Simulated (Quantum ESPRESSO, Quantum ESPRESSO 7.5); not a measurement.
**1T-VS2, 1 layer: cutoff convergence**

Wanted: the cheapest sound input for 1T-VS2, 1 layer, from a series that sets result against time.

Calculated with Quantum ESPRESSO 7.5; plane-wave DFT, PBE, GBRV ultrasoft pseudopotentials.

### 1. The structure

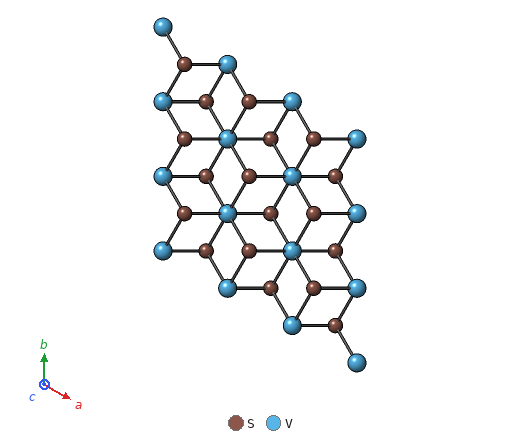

The starting structure, seen from above (sulfur brown, vanadium blue). 3×3×1 cells are drawn. Some periodic images of atoms are drawn too.

The cell holds 3 atoms: 2 S and 1 V. Its edges and angles: a = 3.170 Å, b = 3.170 Å, c = 20.248 Å, α = 90.0°, β = 90.0°, γ = 120.0°. It derives from VS2. Vacuum lies along c.

Coordinates:

```cif
data_structure
_symmetry_space_group_name_H-M 'P 1'
_symmetry_Int_Tables_number 1
_cell_length_a 3.1700
_cell_length_b 3.1700
_cell_length_c 20.2485
_cell_angle_alpha 90.000
_cell_angle_beta 90.000
_cell_angle_gamma 120.000
_cell_volume 176.21
loop_
_atom_site_label
_atom_site_type_symbol
_atom_site_fract_x
_atom_site_fract_y
_atom_site_fract_z
_atom_site_occupancy
S1 S 0.66667 0.33333 0.91978 1
V2 V 0.00000 0.00000 0.00000 1
S3 S 0.33333 0.66667 0.08022 1
```

### 2. Self-consistent run: ecutwfc 60 Ry, ecutrho 300 Ry

The first run is the reference of the series.

c0.in

```
&control
  prefix = 'c0'
  outdir = './out'
  pseudo_dir = './pseudo'
  calculation = 'scf'
  tprnfor = .true.
/
&system
  ibrav = 0
  nat = 3
  ntyp = 2
  ecutwfc = 60
  ecutrho = 300
  occupations = 'smearing'
  smearing = 'fd'
  degauss = 0.004
  assume_isolated = 'esm'
  esm_bc = 'bc1'
  nspin = 2
  starting_magnetization(2) = 0.17
/
&electrons
  conv_thr = 1e-07
  mixing_beta = 0.4
  electron_maxstep = 120
  mixing_mode = 'local-TF'
/
ATOMIC_SPECIES
  S   32.0600  s_pbe_v1.4.uspp.F.UPF
  V   50.9415  v_pbe_v1.4.uspp.F.UPF
CELL_PARAMETERS angstrom
  3.17000000000000 0.00000000000000 0.00000000000000
  -1.58500000000000 2.74530052999667 0.00000000000000
  0.00000000000000 0.00000000000000 20.24849236826357
ATOMIC_POSITIONS crystal
  S   0.666666666667 0.333333333333 -0.080215660237
  V   0.000000000000 0.000000000000 0.000000000000
  S   0.333333333333 0.666666666667 0.080215660237
K_POINTS automatic
  12 12 1 0 0 0
```

Command:

```console
> OMP_NUM_THREADS=1 mpirun -n 4 pw.x -nk 4 -in c0.in > c0.out
```

Output:

```text
Program PWSCF v.7.5 starts
[citation notice left out]

     Parallel version (MPI & OpenMP), running on       4 processor cores
     Number of MPI processes:                 4
     Threads/MPI process:                     1

     MPI processes distributed on     1 nodes
[...]
Current dimensions of program PWSCF are:
     Max number of different atomic species (ntypx) = 10
     Max number of k-points (npk) =  40000
     Max angular momentum in pseudopotentials (lmaxx) =  4
     Message from routine setup:
     using ibrav=0 with symmetry is DISCOURAGED, use correct ibrav instead

     K-points division:     npool     =       4
     Subspace diagonalization in iterative solution of the eigenvalue problem:
     a serial algorithm will be used

     G-vector sticks info
     --------------------
     sticks:   dense  smooth     PW     G-vecs:    dense   smooth      PW
     Sum         745     595    169               104515    74655   11935

     Using Slab Decomposition

     bravais-lattice index     =            0
     lattice parameter (alat)  =       5.9904  a.u.
     unit-cell volume          =    1189.1550 (a.u.)^3
     number of atoms/cell      =            3
     number of atomic types    =            2
     number of electrons       =        25.00
     number of Kohn-Sham states=           17
     kinetic-energy cutoff     =      60.0000  Ry
     charge density cutoff     =     300.0000  Ry
     scf convergence threshold =      1.0E-07
     mixing beta               =       0.4000
     number of iterations used =            8  local-TF  mixing
     Exchange-correlation=  SLA  PW   PBX  PBC
                           (   1   4   3   4   0   0   0)

     Effective Screening Medium Method
     =================================
     Boundary Conditions: Vacuum-Slab-Vacuum
     total charge in unit cell        =   0.0000
     grid points for fit at edges     =        4

     celldm(1)=   5.990432  celldm(2)=   0.000000  celldm(3)=   0.000000
     celldm(4)=   0.000000  celldm(5)=   0.000000  celldm(6)=   0.000000

     crystal axes: (cart. coord. in units of alat)
               a(1) = (   1.000000   0.000000   0.000000 )
               a(2) = (  -0.500000   0.866025   0.000000 )
               a(3) = (   0.000000   0.000000   6.387537 )

     reciprocal axes: (cart. coord. in units 2 pi/alat)
               b(1) = (  1.000000  0.577350 -0.000000 )
               b(2) = (  0.000000  1.154701  0.000000 )
               b(3) = (  0.000000 -0.000000  0.156555 )

     PseudoPot. # 1 for S  read from file:
     ./pseudo/s_pbe_v1.4.uspp.F.UPF
     Pseudo is Ultrasoft + core correction, Zval =  6.0
     Generated by new atomic code, or converted to UPF format
     Using radial grid of  907 points,  6 beta functions with:
                l(1) =   0
                l(2) =   0
                l(3) =   1
                l(4) =   1
                l(5) =   2
                l(6) =   2
     Q(r) pseudized with  8 coefficients,  rinner =    1.300   1.300   1.300
                                                       1.300   1.300

     PseudoPot. # 2 for V  read from file:
     ./pseudo/v_pbe_v1.4.uspp.F.UPF
     Pseudo is Ultrasoft + core correction, Zval = 13.0
     Generated by new atomic code, or converted to UPF format
     Using radial grid of  853 points,  6 beta functions with:
                l(1) =   0
                l(2) =   0
                l(3) =   1
                l(4) =   1
                l(5) =   2
                l(6) =   2
     Q(r) pseudized with  8 coefficients,  rinner =    1.100   1.100   1.100
                                                       1.100   1.100

     atomic species   valence    mass     pseudopotential
     S                 6.00    32.06000     S ( 1.00)
     V                13.00    50.94150     V ( 1.00)

     Starting magnetic structure
     atomic species   magnetization
     S               0.000
     V               0.170

     12 Sym. Ops., with inversion, found

   Cartesian axes

     site n.     atom                  positions (alat units)
         1        S      tau(   1) = (   0.5000000   0.2886751  -0.5123805  )
         2        V      tau(   2) = (   0.0000000   0.0000000   0.0000000  )
         3        S      tau(   3) = (  -0.0000000   0.5773503   0.5123805  )

     number of k points=    19  Fermi-Dirac smearing, width (Ry)=  0.0040
                       cart. coord. in units 2pi/alat
        k(    1) = (   0.0000000   0.0000000   0.0000000), wk =   0.0069444
        k(    2) = (   0.0000000   0.0962250   0.0000000), wk =   0.0416667
        k(    3) = (   0.0000000   0.1924501   0.0000000), wk =   0.0416667
        k(    4) = (   0.0000000   0.2886751   0.0000000), wk =   0.0416667
        k(    5) = (   0.0000000   0.3849002   0.0000000), wk =   0.0416667
        k(    6) = (   0.0000000   0.4811252   0.0000000), wk =   0.0416667
        k(    7) = (   0.0000000  -0.5773503   0.0000000), wk =   0.0208333
        k(    8) = (   0.0833333   0.1443376   0.0000000), wk =   0.0416667
        k(    9) = (   0.0833333   0.2405626   0.0000000), wk =   0.0833333
        k(   10) = (   0.0833333   0.3367877   0.0000000), wk =   0.0833333
[...]
k(   19) = (   0.3333333   0.5773503   0.0000000), wk =   0.0138889

     Dense  grid:   104515 G-vectors     FFT dimensions: (  36,  36, 216)

     Smooth grid:    74655 G-vectors     FFT dimensions: (  30,  30, 192)

     Estimated max dynamical RAM per process >     223.06 MB

     Estimated total dynamical RAM >     739.14 MB
     Generating pointlists ...
     new r_m :   0.3184 (alat units)  1.9075 (a.u.) for type    1
     new r_m :   0.3184 (alat units)  1.9075 (a.u.) for type    2

     Initial potential from superposition of free atoms

     starting charge      24.9987, renormalised to      25.0000

     negative rho (up, down):  6.740E-04 4.744E-04
     Starting wfcs are   18 randomized atomic wfcs

     total cpu time spent up to now is        1.6 secs

     per-process dynamical memory:   108.9 Mb

     Self-consistent Calculation

     iteration #  1     ecut=    60.00 Ry     beta= 0.40
     Davidson diagonalization with overlap
     ethr =  1.00E-02,  avg # of iterations =  1.8

     Threshold (ethr) on eigenvalues was too large:
     Diagonalizing with lowered threshold

     Davidson diagonalization with overlap
     ethr =  5.12E-04,  avg # of iterations =  6.7

     negative rho (up, down):  4.626E-04 5.632E-04

     total cpu time spent up to now is        7.5 secs

[...]
iteration # 10     ecut=    60.00 Ry     beta= 0.40
[...]
negative rho (up, down):  6.414E-04 9.601E-04

[...]
total energy              =    -193.44124111 Ry
     estimated scf accuracy    <       0.00060162 Ry

     total magnetization       =     0.49 Bohr mag/cell
     absolute magnetization    =     0.72 Bohr mag/cell

     iteration # 11     ecut=    60.00 Ry     beta= 0.40
[...]
negative rho (up, down):  4.752E-04 8.090E-04

[...]
total energy              =    -193.44010769 Ry
     estimated scf accuracy    <       0.00146658 Ry

     total magnetization       =     0.48 Bohr mag/cell
     absolute magnetization    =     0.71 Bohr mag/cell

     iteration # 12     ecut=    60.00 Ry     beta= 0.40
[...]
negative rho (up, down):  1.088E-03 1.447E-03

[...]
total energy              =    -193.44083885 Ry
     estimated scf accuracy    <       0.00094252 Ry

     total magnetization       =     0.54 Bohr mag/cell
     absolute magnetization    =     0.81 Bohr mag/cell

     iteration # 13     ecut=    60.00 Ry     beta= 0.40
[...]
negative rho (up, down):  9.664E-04 1.268E-03

[...]
total energy              =    -193.44072692 Ry
     estimated scf accuracy    <       0.00053521 Ry

     total magnetization       =     0.51 Bohr mag/cell
     absolute magnetization    =     0.75 Bohr mag/cell

     iteration # 14     ecut=    60.00 Ry     beta= 0.40
[...]
negative rho (up, down):  7.934E-04 1.050E-03

[...]
total energy              =    -193.44031284 Ry
     estimated scf accuracy    <       0.00044397 Ry

     total magnetization       =     0.49 Bohr mag/cell
     absolute magnetization    =     0.72 Bohr mag/cell

[...]
iteration # 18     ecut=    60.00 Ry     beta= 0.40
[...]
negative rho (up, down):  5.758E-04 8.241E-04

[...]
total energy              =    -193.44034892 Ry
     estimated scf accuracy    <       0.00000432 Ry

     total magnetization       =     0.47 Bohr mag/cell
     absolute magnetization    =     0.68 Bohr mag/cell

     iteration # 19     ecut=    60.00 Ry     beta= 0.40
[...]
negative rho (up, down):  5.745E-04 8.227E-04

[...]
total energy              =    -193.44033921 Ry
     estimated scf accuracy    <       0.00000613 Ry

     total magnetization       =     0.47 Bohr mag/cell
     absolute magnetization    =     0.68 Bohr mag/cell

     iteration # 20     ecut=    60.00 Ry     beta= 0.40
[...]
negative rho (up, down):  5.788E-04 8.276E-04

[...]
total energy              =    -193.44034021 Ry
     estimated scf accuracy    <       0.00000192 Ry

     total magnetization       =     0.47 Bohr mag/cell
     absolute magnetization    =     0.68 Bohr mag/cell

     iteration # 21     ecut=    60.00 Ry     beta= 0.40
[...]
negative rho (up, down):  5.723E-04 8.203E-04

[...]
total energy              =    -193.44034488 Ry
     estimated scf accuracy    <       0.00000079 Ry

     total magnetization       =     0.47 Bohr mag/cell
     absolute magnetization    =     0.68 Bohr mag/cell

     iteration # 22     ecut=    60.00 Ry     beta= 0.40
[...]
negative rho (up, down):  5.688E-04 8.157E-04

[...]
total energy              =    -193.44034885 Ry
     estimated scf accuracy    <       0.00000036 Ry

     total magnetization       =     0.47 Bohr mag/cell
     absolute magnetization    =     0.68 Bohr mag/cell

     iteration # 23     ecut=    60.00 Ry     beta= 0.40
[...]
negative rho (up, down):  5.686E-04 8.151E-04

[...]
total energy              =    -193.44034884 Ry
     estimated scf accuracy    <       0.00000067 Ry

     total magnetization       =     0.47 Bohr mag/cell
     absolute magnetization    =     0.67 Bohr mag/cell

     iteration # 24     ecut=    60.00 Ry     beta= 0.40
[...]
negative rho (up, down):  5.704E-04 8.150E-04

[...]
total energy              =    -193.44034324 Ry
     estimated scf accuracy    <       0.00000067 Ry

     total magnetization       =     0.47 Bohr mag/cell
     absolute magnetization    =     0.67 Bohr mag/cell

     iteration # 25     ecut=    60.00 Ry     beta= 0.40
[...]
negative rho (up, down):  5.782E-04 8.230E-04

     Magnetic moment per site  (integrated on atomic sphere of radius R)
     atom   1 (R=0.318)  charge=  4.1460  magn= -0.0380
     atom   2 (R=0.318)  charge= 10.7914  magn=  0.4668
     atom   3 (R=0.318)  charge=  4.1460  magn= -0.0380

[...]
End of self-consistent calculation

 ------ SPIN UP ------------

          k = 0.0000 0.0000 0.0000 (  9377 PWs)   bands (ev):

   -70.5566 -44.3407 -44.3407 -44.3142 -19.5182 -18.6947 -10.7963  -7.9247
    -7.5686  -7.5686  -5.8892  -5.6636  -5.6636  -4.7589  -4.7588  -2.6255
    -2.6255

          k = 0.0000 0.0962 0.0000 (  9391 PWs)   bands (ev):

   -70.5556 -44.3497 -44.3428 -44.3126 -19.4196 -18.6292 -10.6810  -8.2705
    -7.5416  -7.3459  -6.1423  -5.8731  -5.8200  -4.8304  -4.6272  -2.9577
    -2.6896

          k = 0.0000 0.1925 0.0000 (  9351 PWs)   bands (ev):

   -70.5529 -44.3744 -44.3487 -44.3081 -19.1344 -18.4416 -10.3514  -8.7913
    -7.5013  -7.3825  -7.0557  -6.2121  -5.9093  -4.8434  -4.4949  -3.4496
    -2.7997

          k = 0.0000 0.2887 0.0000 (  9345 PWs)   bands (ev):

   -70.5493 -44.4079 -44.3566 -44.3020 -18.6985 -18.1603  -9.8777  -9.3225
    -8.5926  -7.5550  -7.3457  -6.3969  -6.1329  -4.7650  -4.5166  -3.4539
    -2.8455

          k = 0.0000 0.3849 0.0000 (  9351 PWs)   bands (ev):

   -70.5456 -44.4412 -44.3646 -44.2960 -18.1895 -17.8374 -10.0615  -9.6915
    -9.2421  -7.7338  -7.7211  -6.3921  -6.3693  -4.6026  -4.5670  -3.0593
    -2.8372

          k = 0.0000 0.4811 0.0000 (  9314 PWs)   bands (ev):

   -70.5429 -44.4655 -44.3704 -44.2915 -17.7628 -17.5453 -10.9012 -10.1204
    -8.9484  -7.9224  -7.8760  -6.5212  -6.3392  -4.6533  -4.3489  -2.8215
    -2.6242

[...]
the Fermi energy is    -5.5211 ev

!    total energy              =    -193.44034386 Ry
     estimated scf accuracy    <       0.00000006 Ry
     smearing contrib. (-TS)   =      -0.00150880 Ry
     internal energy E=F+TS    =    -193.43883506 Ry

     The total energy is F=E-TS. E is the sum of the following terms:
     one-electron contribution =     605.96393300 Ry
     hartree contribution      =    -307.00374100 Ry
     xc contribution           =     -36.33428061 Ry
     ewald contribution        =    -456.06474645 Ry

     total magnetization       =     0.46 Bohr mag/cell
     absolute magnetization    =     0.67 Bohr mag/cell

     convergence has been achieved in  25 iterations

     negative rho (up, down):  5.782E-04 8.230E-04

     Forces acting on atoms (cartesian axes, Ry/au):

     atom    1 type  1   force =     0.00000000   -0.00000000    0.07278490
     atom    2 type  2   force =     0.00000000    0.00000000    0.00000000
     atom    3 type  1   force =     0.00000000   -0.00000000   -0.07278490

     Total force =     0.102933     Total SCF correction =     0.000169

[...]
=------------------------------------------------------------------------------=
   JOB DONE.
=------------------------------------------------------------------------------=
[...]
```

Elapsed: 87 s, on 4 MPI ranks of Arm Neoverse V2, shared host; peak memory 0.94 GiB; 5.8 min of CPU time.

Read from the output:

| Item | Value |
| --- | --- |
| free energy | -2631.8900 eV |
| energy at zero smearing | -2631.8797 eV |
| Fermi energy | -5.521 eV |
| magnetization | 0.46 μB |
| absolute magnetization | 0.67 μB |
| site moments | -0.038, 0.4668, -0.038 μB |
| vacuum line at the lower end of the cell, over the Fermi level | 5.521 eV |
| vacuum line at the upper end of the cell, over the Fermi level | 5.521 eV |

Electrostatic potential energy of an electron; zero at the Fermi level. The potential energy, planar mean by z:

| z (Å) | potential energy, planar mean (eV) |
| --- | --- |
| -10 | 5.52 |
| -9 | 5.52 |
| -8 | 5.52 |
| -7 | 5.52 |
| -6 | 5.52 |
| -5 | 5.52 |
| -4 | 5.49 |
| -3 | 4.88 |
| -2 | -7.64 |
| -1 | -4.43 |
| 0 | -15.6 |
| 1 | -4.43 |
| 2 | -7.64 |
| 3 | 4.88 |
| 4 | 5.49 |
| 5 | 5.52 |
| 6 | 5.52 |
| 7 | 5.52 |
| 8 | 5.52 |
| 9 | 5.52 |
| 10 | 5.52 |

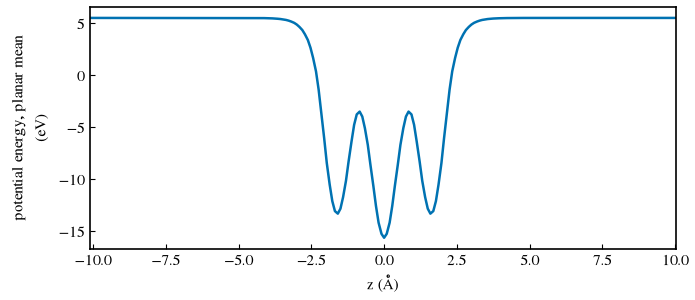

Potential energy, planar mean against z.

The program's own clock; routines nest. Time by routine:

| routine | wall time (s) | calls |
| --- | --- | --- |
| PWSCF | 86.6 | 1 |
| electrons | 84.39 | 1 |
| c_bands | 52.89 | 26 |
| cegterg | 45.9 | 260 |
| h_psi | 35.63 | 1352 |
| fftw | 31.47 | 30468 |
| vloc_psi | 30.03 | 1352 |
| sum_band | 13.2 | 26 |
| mix_rho | 9.25 | 26 |
| ffts | 4.91 | 2952 |
| v_of_rho | 4.67 | 26 |
| newd | 4.32 | 26 |
| calbec | 3.64 | 1652 |
| add_vuspsi | 2.79 | 1352 |

The vacuum levels are read from the outermost 0.7 Å of the cell on either side.

The run needed 25 iterations to bring the estimated error under 1e-07 Ry; the largest force on any atom, held or free, is 1.87 eV/Å, so this geometry is far from relaxed and its levels are not those of the real material. The cell keeps a moment of 0.5 μB.

Inside the slab this potential holds the local part of the pseudopotentials, which can be repulsive at the nuclei; only its value in the vacuum has a meaning of its own.

(Part 1 of 5 ends here.)

[Logs are printed without paths, hosts, clocks, repeated set-up lines and the standing remarks that a program may print on its own settings, such as how far it seeks lower states.]

[Hosts, paths, dates, database ids (printed as entryN), source tags and the programs' standing remarks are cut or masked in the printed files.]

[Maps of the electrostatic potential energy from the unnamed code leave out the sawtooth potential of an applied field or a dipole correction, so their vacuum need not be flat; planar profiles and work functions include it.]
